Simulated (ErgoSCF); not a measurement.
# AlClF (SMILES [F][Al][Cl]): levels of theory compared

Aim: a comparison of 5 runs (UHF/STO-3G, UHF/def2-SVP, UB3LYP/3-21G, USVWN5/3-21G, UPBE0/def2-SVP) of AlClF. 

The results are computed with ErgoSCF 3.8.

## Step 1: Starting point

AlClF has 3 atoms, charge 0, and is taken as a doublet. SMILES: `[F][Al][Cl]`. Geometry: a GFN2-xTB relaxation, a rough one for these elements and not checked as a minimum.

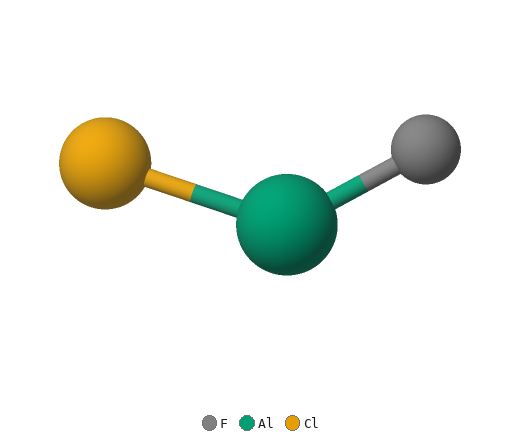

The structure, seen from a chosen angle (fluorine grey, aluminium teal, chlorine amber).

## Step 2: The energy at UHF/STO-3G (run 1)

run.inp reads:

```
set_nthreads(1)
molecule_inline Angstrom
F  -1.102140 1.122520 -0.489250
Al -0.334980 -0.328550 -0.216760
Cl 1.437120 -0.793970 0.706020
EOF
scf.output_mulliken_pop = 1
scf.use_diagonalization = 1
spin_polarization = 1
scf.max_number_of_iterations = 120
tmpdir = "."
basis = "STO-3G"
run "HF"
```

The basis set STO-3G is read from a file made from the Basis Set Exchange's data (not shown).

Run with:

```bash
$ ergo run.inp
```

The log of the run:

```text
[...]
INSC SCF_general constructor, number of basis functions: 23
[...]
INSC Energy   1 =       -755.71391023295
[...]
INDE E_LUMO =          0.23597041475
[...]
INSC Energy  14 =       -791.70137170430  ( diff     -0.000000000004206 )
[...]
RESC CONVERGED after  14 iterations.
RESC FINAL ENERGY:       -791.70137170430
RESC FINAL <S2> =          0.75773943365
[...]
INSC SCF: dipole_moment_x [atomic units] =      -0.99300129
INSC SCF: dipole_moment_y [atomic units] =      -0.17966809
INSC SCF: dipole_moment_z [atomic units] =      -0.56184552
[...]
```

Wall time 1.7 s (1 thread of Arm Neoverse V2, shared host); peak memory 0.26 GiB.

## Step 3: A single-point energy at UHF/def2-SVP (run 2)

input.xyz reads:

```xyz
3

F     -1.102140     1.122520    -0.489250
Al    -0.334980    -0.328550    -0.216760
Cl     1.437120    -0.793970     0.706020
```

run.inp reads:

```
set_nthreads("env")
scf.output_mulliken_pop = 1
scf.use_diagonalization = 1
spin_polarization = 1
basis = "def2-SVP"
scf.max_number_of_iterations = 120
tmpdir = "."
molecule "input.xyz"
run "HF"
```

The basis set def2-SVP is read from a file made from the Basis Set Exchange's data (not shown).

Run with:

```bash
$ ergo < run.inp
```

The log of the run:

```text
[...]
INSC SCF_general constructor, number of basis functions: 50
[...]
INSC Energy   1 =       -456.34390559379
[...]
INDE E_LUMO =          0.01950281325
[...]
INSC Energy  42 =       -800.66501499220  ( diff     -0.000000000004206 )
[...]
RESC CONVERGED after  42 iterations.
RESC FINAL ENERGY:       -800.66501499220
RESC FINAL <S2> =          0.75251070592
[...]
INSC SCF: dipole_moment_x [atomic units] =      -0.05704214
INSC SCF: dipole_moment_y [atomic units] =      -0.42323162
INSC SCF: dipole_moment_z [atomic units] =      -0.07423726
[...]
```

Wall time 23 s (1 thread of Arm Neoverse V2, shared host); peak memory 0.26 GiB.

Runs 3 to 4 aren't shown in full; the table further down has their settings and results.

## Step 4: A single-point energy at UPBE0/def2-SVP (run 5)

molecule.xyz reads:

```xyz
3

F     -1.102140     1.122520    -0.489250
Al    -0.334980    -0.328550    -0.216760
Cl     1.437120    -0.793970     0.706020
```

run.inp reads:

```
set_nthreads(1)
molecule "molecule.xyz"
scf.max_number_of_iterations = 120
XC.angint = 41
scf.use_diagonalization = 1
spin_polarization = 1
scf.output_mulliken_pop = 1
XC.radint = 1e-11
tmpdir = "."
basis = "def2-SVP"
XC.sparse_mode = 0
run "PBE0"
```

The basis set def2-SVP is read from a file made from the Basis Set Exchange's data (not shown).

Run with:

```bash
$ ergo < run.inp
```

The log of the run:

```text
[...]
INDF Weighted mixed functional:
[...]
INSC Energy   1 =       -465.50886626891
[...]
INDE E_LUMO =         -0.10635995916
[...]
INSC Energy  18 =       -801.90573169607  ( diff     -0.000000000000341 )
[...]
RESC CONVERGED after  18 iterations.
RESC FINAL ENERGY:       -801.90573169607
RESC FINAL <S2> =          0.75155804671
[...]
INSC SCF: dipole_moment_x [atomic units] =      -0.03387345
INSC SCF: dipole_moment_y [atomic units] =      -0.35844448
INSC SCF: dipole_moment_z [atomic units] =      -0.05497052
[...]
```

Wall time 14 s (1 thread of Arm Neoverse V2, shared host); peak memory 0.26 GiB.

## Step 5: Overview of the runs

```csv
run,level,integration grid,radint,energy (Eh),dipole moment (D),⟨S²⟩,wall time
1,UHF/STO-3G,–,–,-791.701372,2.94,0.758,1.7 s
2,UHF/def2-SVP,–,–,-800.665015,1.10,0.753,23 s
3,UB3LYP/3-21G,Turbo,1e-11,-798.484544,1.27,0.751,4.5 s
4,USVWN5/3-21G,Turbo,1e-11,-795.296289,1.13,0.751,4.5 s
5,UPBE0/def2-SVP,Turbo,1e-11,-801.905732,0.93,0.752,14 s
```

## Step 6: Results

| quantity | value |
| --- | --- |
| run 5: total energy | -801.90573 Eh |
| run 5: dipole moment | 0.93 D |
| run 5: ⟨S²⟩ | 0.752 |

The dipole moment (its size) runs from 0.93 D (UPBE0/def2-SVP) to 2.94 D (UHF/STO-3G). The two ends differ in method and basis. Totals of different functionals can't be ranked against each other. In run 1 the basis is minimal, so the values are rough. All runs together took 47 s, the longest 23 s.
